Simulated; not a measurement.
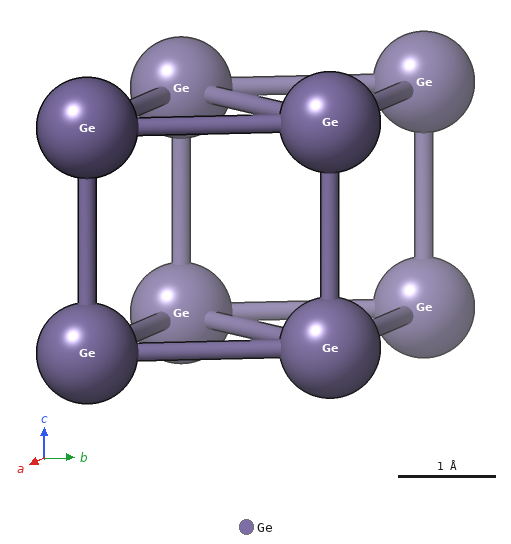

Fig. 1: The structure (ball-and-stick view of the cell of the calculation, seen slightly off an axis). Near neighbours in the crystal (not all of them lie inside the picture): Ge has 8 Ge at 2.37 to 2.53 Å.

Run report: Ge, single-point calculation

- system: Ge (1 atom in the cell)
- method: DFT, PBE, all-electron LAPW, Ueff = 30 eV on Ge f

Input file
```yaml
crystal:
  lattice:
    - [2.5341786267, 0.0, 0.0]
    - [-1.2670893133, 2.1946630685, 0.0]
    - [0.0, 0.0, 2.3707312359]
  atoms:
    - { symbol: Ge, position: [0.0, 0.0, 0.0] }
kpoints:
  mp_grid: { grid: [17, 17, 15] }
scf:
  occupations: { method: fermi_dirac, width: 0.1 }
  max_iter: 100
hamiltonian:
  xc: pbe
  pseudopotentials: { kind: all_electron, lapw: { basis_error: 0.001 } }
  hubbard: { sites: [{ species: Ge, l: f, u_eff: 30.0 }] }
output:
  forces: true
  stress: true
  eigenvalues: true
  populations: true
```

Hardware: 1 thread of Intel Xeon (Granite Rapids), 64 GiB of memory available, shared host.

Launched with:
```bash
dft run input.yaml --threads 1 --pin off --max-ram 2048MiB --backend cpu --events-out ev --progress --plain --runs-dir out
```

Log
```
Error: invalid value for `hamiltonian.pseudopotentials.projection_atoms`: `1s2 2s2 2p6 3s2 3p6 3d10 4s2 4p2 4f0` of Ge: PBE doesn't bind the shell 4f of the free atom, whose level lies at +1.07 eV. Type another configuration
```

What the run reported

| quantity | value |
| --- | --- |
| outcome | refused by the program |
| space group (tolerance 0.01 Å) | P6/mmm (191) |

What went wrong

This input holds a deliberate fault: a U on a shell that isn't there (`hamiltonian.hubbard`). The program refused the input: “invalid value for `hamiltonian.pseudopotentials.projection_atoms`: `1s2 2s2 2p6 3s2 3p6 3d10 4s2 4p2 4f0` of Ge: PBE doesn't bind the shell 4f of the free atom, whose level lies at +1.07 eV. Type another configuration”

The run behind this lasted 0.09 s of wall time on one thread of Intel Xeon 6975P-C (Granite Rapids). The machine was shared with other jobs. The program was a development build.
